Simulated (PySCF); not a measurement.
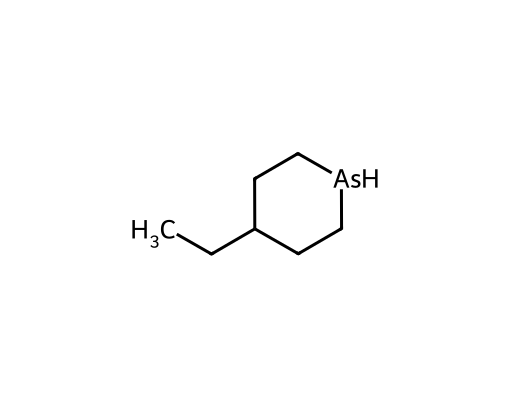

Skeletal drawing of a molecule.

**Transcribe the drawing into SMILES.**

CCC1CC[AsH]CC1

**Give the formula, hydrogens included.**

C7H15As.

**An optimisation with PBE0-D3(BJ)/def2-SVP gave a structure of which point group?**

C1. Other conformers may differ.

More results for the same structure follow; atom numbers are the same in all pictures, views and colours differ. The geometry was computed by an optimisation with PBE0-D3(BJ)/def2-SVP. No frequency run is at hand to confirm it as a minimum.

## Shape

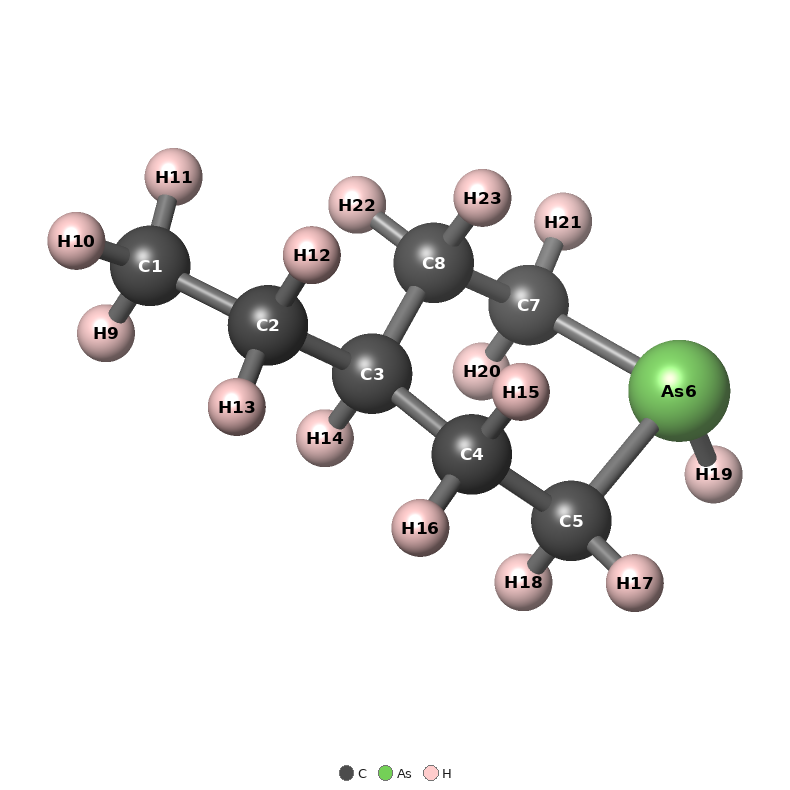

Numbered structure. No frequency run is at hand to confirm it as a minimum.

**Describe the coordination of atom 2.**

C2 has 4 neighbours (C1 at 1.52, C3 at 1.53, H12 at 1.11, H13 at 1.10 Å); the arrangement is tetrahedral.

**What is the geometry at C8?**

C8 has 4 neighbours (C3 at 1.53, C7 at 1.52, H22 at 1.10, H23 at 1.11 Å); the arrangement is tetrahedral.

**Describe the coordination of atom 7.**

C7 has 4 neighbours (As6 at 1.98, C8 at 1.52, H20 at 1.10, H21 at 1.10 Å); the arrangement is tetrahedral.

**What is the geometry at C1?**

C1 has 4 neighbours (C2 at 1.52, H9 at 1.10, H10 at 1.10, H11 at 1.10 Å); the arrangement is tetrahedral.

**What is the dihedral angle C3–C4–C5–As6?**

65° in size, that is gauche.

## Ring current

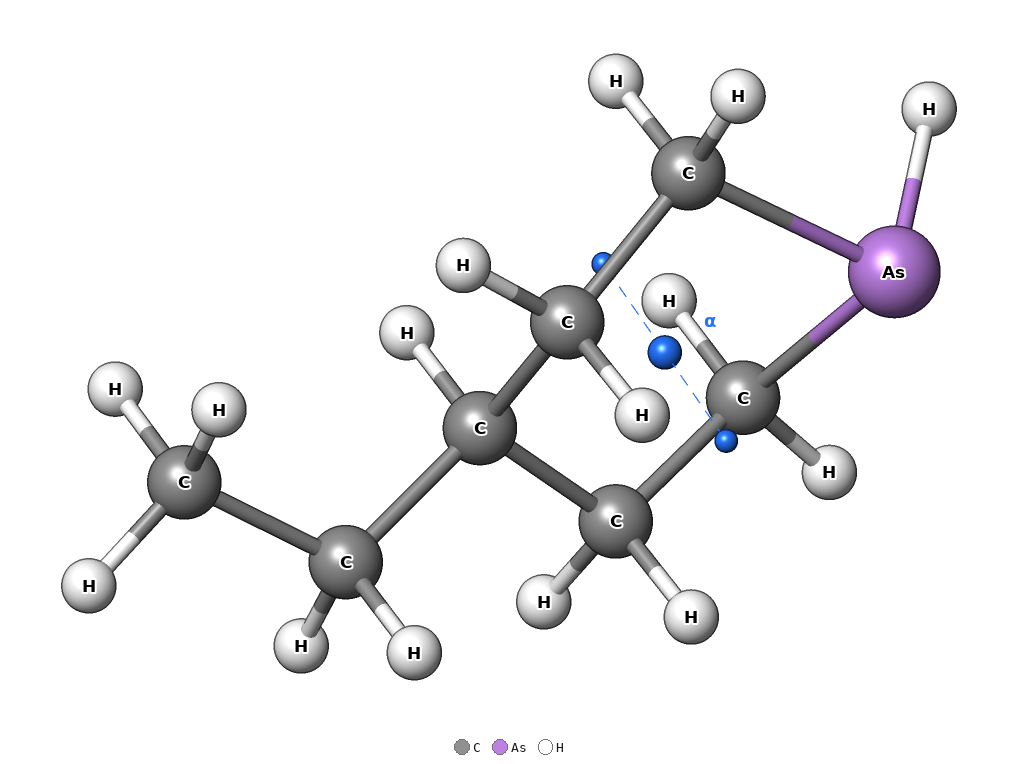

The small points mark where nucleus-independent chemical shifts (NICS) were computed: at the centre of each lettered ring and 1 Å above and below it. No frequency run is at hand to confirm it as a minimum. Method: GIAO PBE0/pcSseg-1 NMR shielding, non-relativistic, IEF-PCM acetonitrile (PySCF 2.14.0).

Give NICS(0), NICS(1) and the out-of-plane component NICS(1)zz for each ring (means of the two sides).

| ring | members | NICS(0) | NICS(1) | NICS(1)zz |
| --- | --- | --- | --- | --- |
| α | C5As | −2.9 | −2.4 | 4.7 |

Values in ppm.

**What do the values say about the ring currents?**

Ring α: weak, as in a non-aromatic ring. NICS is one index among several.

## Electronic properties

No frequency run is at hand to confirm it as a minimum. Method: PBE0/pcSseg-1 in benzene (IEF-PCM) (PySCF 2.14.0).

**What is the HOMO–LUMO gap?**

7.49 eV.

**Give the dipole moment at this level.**

1.54 D.

**Give the HOMO energy (Kohn–Sham orbital) at this level.**

−6.72 eV.

## Charges

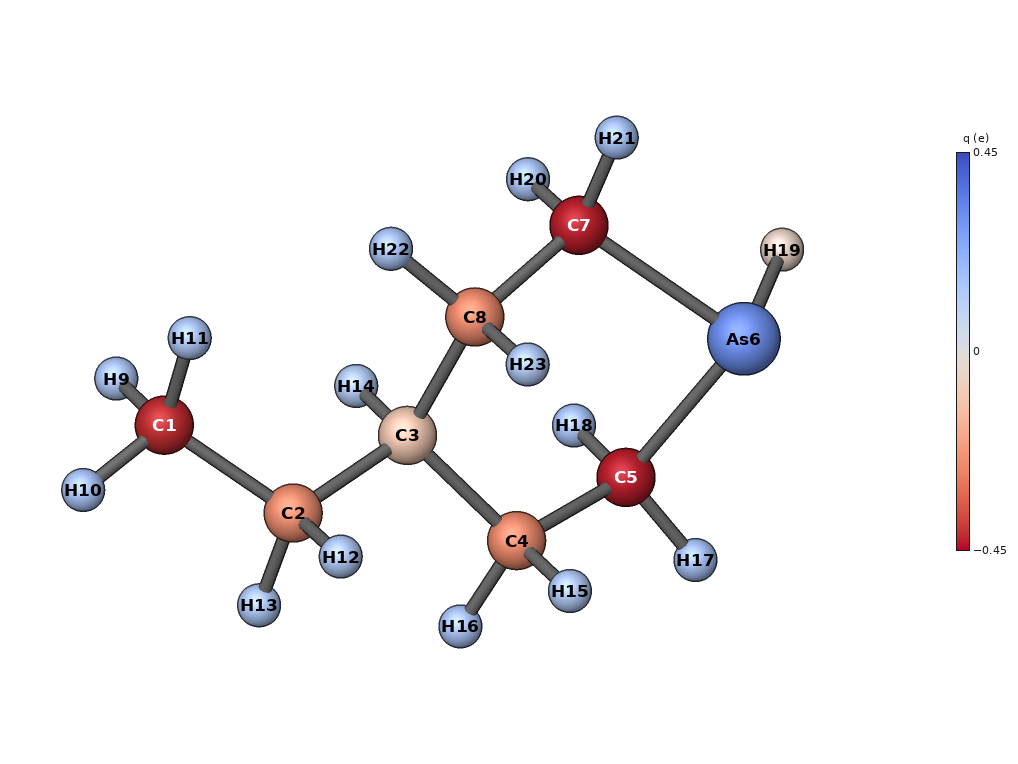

Atoms are coloured by their IAO charges. No frequency run is at hand to confirm it as a minimum. Method: PBE0/pcSseg-1 in acetonitrile (IEF-PCM) (PySCF 2.14.0).

**Which atom carries the highest charge (most positive or least negative)?**

As6 (0.30 e).

**And the lowest?**

C5, C7 (−0.43 e).

List the IAO charges.

```csv
atom,value (e)
C1,−0.41
C2,−0.24
C3,−0.10
C4,−0.25
C5,−0.43
As6,0.30
C7,−0.43
C8,−0.25
H9,0.13
H10,0.14
H11,0.13
H12,0.12
H13,0.13
H14,0.12
H15,0.12
H16,0.13
H17,0.15
H18,0.14
H19,−0.05
H20,0.14
H21,0.15
H22,0.13
H23,0.12
```

## Quadrupole coupling

No frequency run is at hand to confirm it as a minimum. Electric field gradients from the ground-state density, PBE0/pcSseg-1 in acetonitrile (IEF-PCM) (PySCF 2.14.0), non-relativistic apart from any core potentials.

Give the largest field-gradient component, the quadrupole coupling constant and the asymmetry for 75As at As6 (Q = 314 mb).

```tsv
atom	V_zz (a.u.)	e²qQ/h (MHz)	η
As6	−2.578	−190.2	0.10
```

Wall-clock times with 23 atoms in the input: PBE0/pcSseg-1 NMR shielding (2 runs), 44 to 47 s each; PBE0-D3(BJ)/def2-SVP geometry optimisation, 88 s. They ran on one thread (processor not recorded). Each time covers all that its run computed.
